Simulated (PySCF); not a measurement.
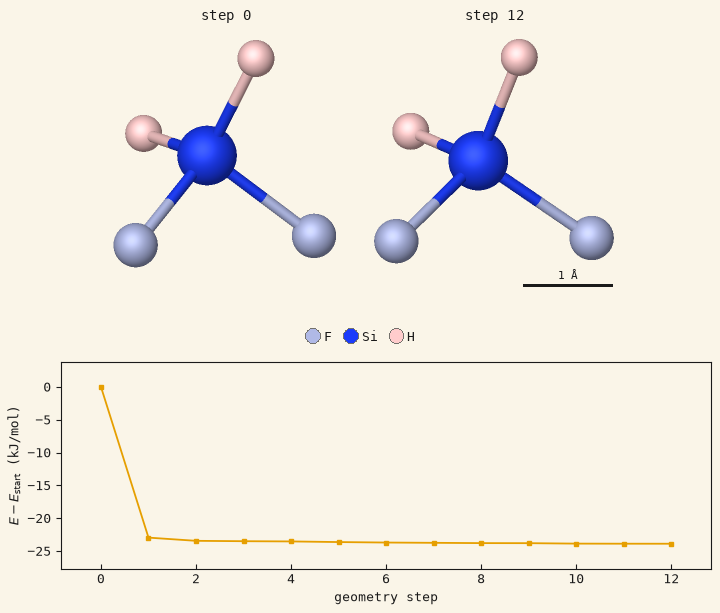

First and last geometry of a relaxation of SiH$_{2}$F$_{2}$, with the history of the run. Style: ball-and-stick. Shown from a free direction.

The start comes from GFN2-xTB. Its atoms were then displaced at random by about 0.03 Å.

Method: PBE0-D3(BJ)/def2-SVP geometry optimisation, gas phase (PySCF 2.14.0, density-fitted response routines). 

Question: Read the history and describe the run.

Answer: It converged. The largest move after the best rigid fit is that of an F atom, 0.13 Å. Largest moves by element: F 0.13 Å, Si 0.07 Å, H 0.05 Å. Some distances before and after: F–Si 1.557 → 1.612 Å, F–Si 1.578 → 1.612 Å, H–Si 1.451 → 1.480 Å. Bond angles that change, for instance: F–Si–F 98.7° → 107.8°, H–Si–H 120.7° → 114.8°, F–Si–H 112.5° → 108.5°. The energy falls by 23.9 kJ/mol in 12 geometry steps.

| step | E − E(0), kJ/mol |
| --- | --- |
| 0 | 0.00 |
| 1 | -22.96 |
| 2 | -23.45 |
| 3 | -23.50 |
| 4 | -23.54 |
| 5 | -23.64 |
| 6 | -23.71 |
| 7 | -23.75 |
| 8 | -23.79 |
| 9 | -23.80 |
| 10 | -23.87 |
| 11 | -23.89 |
| 12 | -23.89 |

Time and hardware: the PBE0-D3(BJ)/def2-SVP geometry optimisation behind this (5 atoms in its input) needed 9.1 s (wall time) on one thread of Arm Neoverse V1, with a peak memory of 0.26 GiB. The host was shared with other jobs, which can slow a run.
